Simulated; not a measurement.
# Geometry relaxation of CH₅BOSSi (part 2 of 2)

Continued. System: CH₅BOSSi, SMILES O=CSB[SiH3]. Method: RKS PBE-D4/def2-SVP. The geometry: force-field start.

Geometry of the input (Å):
```
O  -2.5109  1.3571  0.8342
C  -1.3756  1.2700  1.0685
S  -0.7823  -0.2834  1.6814
B  -0.2865  -0.9135  -0.0362
Si 1.3827  -0.5982  -0.8366
H  -0.6932  2.1205  0.9141
H  -1.1509  -1.5216  -0.6351
H  1.4710  -1.1659  -2.1705
H  2.4251  -1.1774  0.0689
H  1.6036  0.8612  -0.8858
```

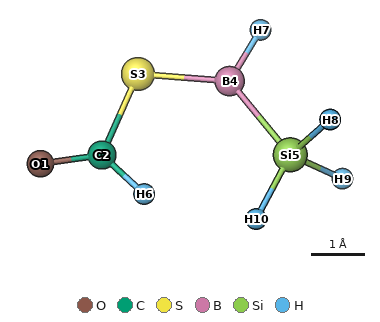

Figure 1. The geometry at step 12 of the log (ball-and-stick view, seen at a tilt; atoms are numbered from 1 in the order of the input).

Trajectory as extended XYZ, continued:
```
10
Properties=species:S:1:pos:R:3:forces:R:3 step=5 energy=-22531.83755
O    -2.4333    1.8088    0.9015    2.2647  -1.1592   0.4184
C    -1.3068    1.3195    1.0182   -1.7368   1.8755  -0.3122
S    -1.1206   -0.4438    1.5306   -0.4826  -0.0177  -0.4918
B    -0.4345   -1.0771   -0.0298   -0.1836  -0.6497   0.1735
Si    1.2993   -0.4463   -0.8517   -0.1204   0.1557  -0.1871
H    -0.3806    1.9627    0.8279   -0.2342  -0.7354   0.0461
H    -0.9656   -2.1590   -0.3802    0.5450   0.5215   0.3358
H     1.5373   -0.9601   -2.2484   -0.0235   0.0672   0.0203
H     2.3273   -1.0967    0.0472   -0.0135  -0.0101  -0.0009
H     1.5604    1.0409   -0.8124   -0.0152  -0.0478  -0.0023
10
Properties=species:S:1:pos:R:3:forces:R:3 step=6 energy=-22532.09725
O    -2.3719    1.9136    0.9356    1.0207  -0.5214   0.1991
C    -1.2991    1.3488    1.0095   -1.0696   0.8723  -0.0175
S    -1.2767   -0.4575    1.4326   -0.1598   0.0274  -0.4979
B    -0.4177   -1.1223   -0.0050   -0.1882  -0.4925   0.0848
Si    1.2696   -0.4207   -0.8644   -0.0972  -0.0184   0.0610
H    -0.3311    1.8954    0.8254    0.1087  -0.4525  -0.0212
H    -0.8230   -2.2665   -0.3016    0.3924   0.5110   0.2882
H     1.5138   -0.9129   -2.2628   -0.0454   0.0329  -0.0427
H     2.2903   -1.0896    0.0310    0.0595   0.0179  -0.0360
H     1.5288    1.0605   -0.7975   -0.0210   0.0233  -0.0178
10
Properties=species:S:1:pos:R:3:forces:R:3 step=7 energy=-22532.26494
O    -2.3240    2.0031    0.9626    0.4890  -0.0840   0.1632
C    -1.3041    1.3616    1.0093   -0.7444   0.2576  -0.0698
S    -1.4336   -0.4698    1.3115    0.0452   0.1016  -0.3232
B    -0.4048   -1.1449    0.0163   -0.1091  -0.2369   0.0979
Si    1.2524   -0.4032   -0.8520    0.0322  -0.0938   0.0537
H    -0.2873    1.8099    0.8403    0.1206  -0.3189   0.0049
H    -0.6875   -2.3203   -0.2275    0.1712   0.2798   0.1613
H     1.4463   -0.8915   -2.2599   -0.0253   0.0125  -0.0385
H     2.3023   -1.0708    0.0098    0.0789   0.0239  -0.0542
H     1.5233    1.0747   -0.8076   -0.0583   0.0582   0.0046
10
Properties=species:S:1:pos:R:3:forces:R:3 step=8 energy=-22532.38156
O    -2.2701    2.1035    0.9857    0.4393  -0.0553   0.1689
C    -1.3199    1.3638    0.9977   -0.6311   0.1324  -0.1616
S    -1.5812   -0.4597    1.1787    0.0319  -0.0052  -0.1417
B    -0.3936   -1.1497    0.0505    0.0039  -0.2309   0.0136
Si    1.2514   -0.4074   -0.8308    0.1081   0.0592   0.0665
H    -0.2529    1.6819    0.8581    0.0772  -0.0836  -0.0018
H    -0.5699   -2.3442   -0.1500   -0.0313   0.1184   0.1259
H     1.3811   -0.8683   -2.2576   -0.0374  -0.0173  -0.0014
H     2.3655   -1.0502   -0.0342    0.0382   0.0247  -0.0596
H     1.4727    1.0791   -0.7952    0.0011   0.0577  -0.0089
10
Properties=species:S:1:pos:R:3:forces:R:3 step=9 energy=-22532.36618 accepted=F
O    -2.2225    2.2048    1.1200    1.7354  -1.5673  -0.7059
C    -1.3485    1.3666    0.9073   -1.2991   1.3017   1.3701
S    -1.7081   -0.4564    1.0346    0.3648   0.2405  -0.5456
B    -0.3695   -1.1853    0.0812   -0.3796  -0.0476   0.0569
Si    1.2571   -0.3953   -0.8018    0.1813  -0.0444   0.0607
H    -0.2329    1.5935    0.8274   -0.5513  -0.0869  -0.3518
H    -0.4983   -2.3924   -0.0759    0.0014   0.1378   0.1489
H     1.3280   -0.8560   -2.2354   -0.0373  -0.0054   0.0120
H     2.4212   -1.0267   -0.0688    0.0077   0.0535  -0.0572
H     1.4565    1.0961   -0.7857   -0.0234   0.0181   0.0119
10
Properties=species:S:1:pos:R:3:forces:R:3 step=10 energy=-22532.42433
O    -2.2449    2.1471    1.0351    0.3748  -0.1302   0.1356
C    -1.3311    1.3651    0.9858   -0.4079   0.1798  -0.1485
S    -1.6387   -0.4552    1.1024   -0.0014  -0.0095  -0.0962
B    -0.3871   -1.1670    0.0593    0.0227  -0.1226   0.0170
Si    1.2589   -0.4038   -0.8131    0.0922   0.0022   0.0384
H    -0.2501    1.6421    0.8343   -0.0350  -0.0843  -0.0013
H    -0.5441   -2.3671   -0.1127   -0.0347   0.1070   0.0926
H     1.3519   -0.8623   -2.2449   -0.0222  -0.0081   0.0035
H     2.4036   -1.0362   -0.0541    0.0228   0.0277  -0.0468
H     1.4646    1.0861   -0.7893   -0.0112   0.0379   0.0057
10
Properties=species:S:1:pos:R:3:forces:R:3 step=11 energy=-22532.45779
O    -2.2227    2.1718    1.1249    0.3190  -0.1727   0.0640
C    -1.3448    1.3637    0.9668   -0.3743   0.2069  -0.0416
S    -1.6812   -0.4521    1.0439    0.0098   0.0489  -0.0759
B    -0.3818   -1.1712    0.0668    0.0047  -0.1359   0.0163
Si    1.2712   -0.4037   -0.7945    0.0792  -0.0210   0.0167
H    -0.2712    1.6145    0.7405   -0.0143  -0.0756  -0.0157
H    -0.5333   -2.3749   -0.0777   -0.0023   0.0951   0.0514
H     1.3358   -0.8477   -2.2331   -0.0184  -0.0061   0.0023
H     2.4356   -1.0373   -0.0700    0.0102   0.0143  -0.0263
H     1.4753    1.0858   -0.7647   -0.0135   0.0462   0.0088
10
Properties=species:S:1:pos:R:3:forces:R:3 step=12 energy=-22532.48982
O    -2.1803    2.1943    1.2641    0.1437  -0.1243  -0.0093
C    -1.3738    1.3659    0.9373   -0.0891   0.1183   0.0077
S    -1.7495   -0.4407    0.9359   -0.0088   0.0244  -0.0160
B    -0.3715   -1.1735    0.0821    0.0065  -0.0104   0.0049
Si    1.2944   -0.4042   -0.7647    0.0226   0.0069  -0.0032
H    -0.3192    1.5808    0.6025   -0.0558  -0.0112  -0.0120
H    -0.4966   -2.3803   -0.0164   -0.0037   0.0057   0.0104
H     1.2893   -0.8253   -2.2145    0.0122   0.0035   0.0247
H     2.4807   -1.0557   -0.0968   -0.0049   0.0072  -0.0227
H     1.5095    1.0875   -0.7266   -0.0226  -0.0200   0.0155
10
Properties=species:S:1:pos:R:3:forces:R:3 step=13 energy=-22532.49686
O    -2.1362    2.1891    1.3614   -0.0089   0.0044   0.0155
C    -1.3792    1.3677    0.9247    0.0227  -0.0050  -0.0103
S    -1.7640   -0.4363    0.9107    0.0044   0.0063  -0.0052
B    -0.3752   -1.1747    0.0775   -0.0023  -0.0041   0.0002
Si    1.3002   -0.4072   -0.7545   -0.0083   0.0010   0.0024
H    -0.3663    1.5856    0.4852   -0.0063   0.0006  -0.0137
H    -0.4970   -2.3824   -0.0043   -0.0017  -0.0098   0.0015
H     1.3088   -0.8202   -2.2051    0.0023  -0.0011   0.0010
H     2.4862   -1.0565   -0.0870    0.0015  -0.0012   0.0007
H     1.5058    1.0838   -0.7056   -0.0033   0.0089   0.0080
10
Properties=species:S:1:pos:R:3:forces:R:3 step=14 energy=-22532.48409 accepted=F
O    -2.0945    2.1855    1.4483    0.6656  -0.6481  -0.3350
C    -1.3720    1.3657    0.9269   -0.4179   0.6240  -0.0829
S    -1.7656   -0.4359    0.9058    0.0497   0.0484   0.0848
B    -0.3801   -1.1787    0.0699    0.0041  -0.0018   0.0196
Si    1.3034   -0.4079   -0.7437   -0.0211  -0.0045  -0.0008
H    -0.4233    1.5930    0.3381   -0.2855  -0.0220   0.3353
H    -0.5018   -2.3871   -0.0014   -0.0072  -0.0042  -0.0192
H     1.3282   -0.8066   -2.1976    0.0023   0.0017  -0.0070
H     2.4830   -1.0613   -0.0706    0.0054  -0.0084   0.0093
H     1.5058    1.0821   -0.6728    0.0046   0.0149  -0.0041
10
Properties=species:S:1:pos:R:3:forces:R:3 step=15 energy=-22532.49647 accepted=F
O    -2.1077    2.1837    1.4080    0.0930  -0.1016  -0.1357
C    -1.3804    1.3686    0.9073    0.0189   0.0874   0.1972
S    -1.7569   -0.4371    0.9200   -0.0160   0.0201  -0.0495
B    -0.3790   -1.1791    0.0722    0.0003  -0.0080   0.0074
Si    1.2992   -0.4066   -0.7490   -0.0146  -0.0058  -0.0101
H    -0.3919    1.5907    0.4117   -0.0997   0.0030  -0.0148
H    -0.5026   -2.3871   -0.0060    0.0074  -0.0028   0.0078
H     1.3209   -0.8107   -2.2016    0.0057   0.0055  -0.0045
H     2.4807   -1.0580   -0.0760    0.0021  -0.0028   0.0047
H     1.5007    1.0844   -0.6837    0.0029   0.0050  -0.0025
10
Properties=species:S:1:pos:R:3:forces:R:3 step=16 energy=-22532.49746
O    -2.1246    2.1868    1.3769   -0.0044   0.0172   0.0350
C    -1.3759    1.3675    0.9227    0.0263  -0.0049  -0.0731
S    -1.7599   -0.4366    0.9159    0.0052  -0.0011   0.0067
B    -0.3768   -1.1778    0.0759   -0.0006  -0.0051   0.0033
Si    1.2989   -0.4067   -0.7519   -0.0035  -0.0026   0.0008
H    -0.3782    1.5885    0.4486   -0.0257  -0.0073   0.0244
H    -0.5001   -2.3857   -0.0051   -0.0003  -0.0022   0.0001
H     1.3142   -0.8136   -2.2041    0.0013   0.0029  -0.0003
H     2.4831   -1.0580   -0.0832    0.0018   0.0001   0.0018
H     1.5023    1.0844   -0.6927   -0.0002   0.0030   0.0015
10
Properties=species:S:1:pos:R:3:forces:R:3 step=17 energy=-22532.49783
O    -2.1113    2.1846    1.3988    0.0288  -0.0178  -0.0171
C    -1.3766    1.3681    0.9157    0.0281   0.0248  -0.0053
S    -1.7589   -0.4363    0.9163   -0.0004   0.0000  -0.0039
B    -0.3781   -1.1803    0.0748   -0.0033  -0.0023  -0.0038
Si    1.2982   -0.4072   -0.7498    0.0014   0.0003  -0.0007
H    -0.3904    1.5910    0.4168   -0.0578  -0.0061   0.0260
H    -0.5015   -2.3884   -0.0032    0.0024   0.0010   0.0033
H     1.3202   -0.8078   -2.2036   -0.0009  -0.0002   0.0001
H     2.4808   -1.0589   -0.0785    0.0019  -0.0010   0.0011
H     1.5007    1.0840   -0.6842   -0.0002   0.0014   0.0004
10
Properties=species:S:1:pos:R:3:forces:R:3 step=18 energy=-22532.49789
O    -2.1103    2.1845    1.3999    0.0135  -0.0043  -0.0075
C    -1.3767    1.3682    0.9156    0.0265   0.0101  -0.0074
S    -1.7592   -0.4362    0.9157   -0.0012  -0.0012  -0.0039
B    -0.3783   -1.1801    0.0743   -0.0006  -0.0021   0.0001
Si    1.2984   -0.4073   -0.7497   -0.0007   0.0004  -0.0011
H    -0.3919    1.5911    0.4155   -0.0401  -0.0038   0.0175
H    -0.5010   -2.3884   -0.0027    0.0011   0.0004   0.0016
H     1.3201   -0.8077   -2.2035    0.0000   0.0000  -0.0004
H     2.4810   -1.0592   -0.0784    0.0011  -0.0009   0.0009
H     1.5009    1.0839   -0.6839    0.0003   0.0015   0.0002
10
Properties=species:S:1:pos:R:3:forces:R:3 step=19 energy=-22532.49794
O    -2.1069    2.1843    1.4045   -0.0047   0.0090   0.0035
C    -1.3770    1.3683    0.9148    0.0101  -0.0080  -0.0046
S    -1.7601   -0.4360    0.9141   -0.0015  -0.0024  -0.0013
B    -0.3785   -1.1802    0.0740    0.0014  -0.0001   0.0017
Si    1.2988   -0.4073   -0.7493   -0.0016   0.0000  -0.0002
H    -0.3964    1.5915    0.4097   -0.0043   0.0014   0.0014
H    -0.5001   -2.3886   -0.0011   -0.0003  -0.0006  -0.0003
H     1.3206   -0.8067   -2.2033    0.0002  -0.0003  -0.0006
H     2.4809   -1.0602   -0.0780    0.0003  -0.0002   0.0002
H     1.5016    1.0837   -0.6824    0.0003   0.0012   0.0002
```

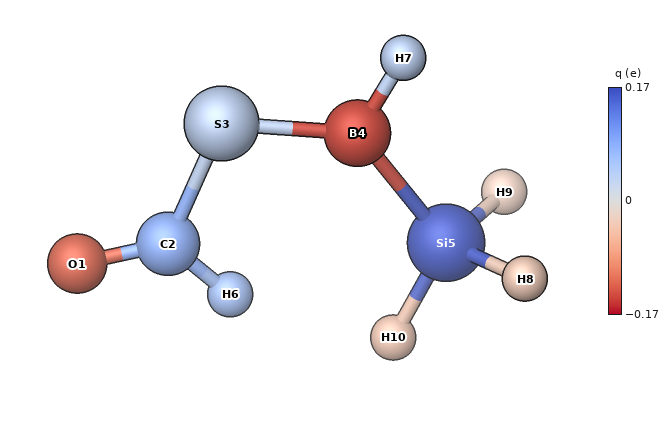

Figure 2. Mulliken charges, as the colour of each atom (ball-and-stick view, seen at a tilt; atoms are numbered from 1 in the order of the input). By element: O −0.12, C +0.08, S +0.03, B −0.14, Si +0.16 and H −0.04 to +0.06 e.

Cost: the run behind this (10 atoms in its input) took 13 s (wall time) on 4 threads of AMD EPYC 9R45. Command: `dft run in.yaml --threads 4 --pin off --events-out ev --progress --plain --max-ram 10444MiB`. The host was shared with other jobs. The program was a development build.
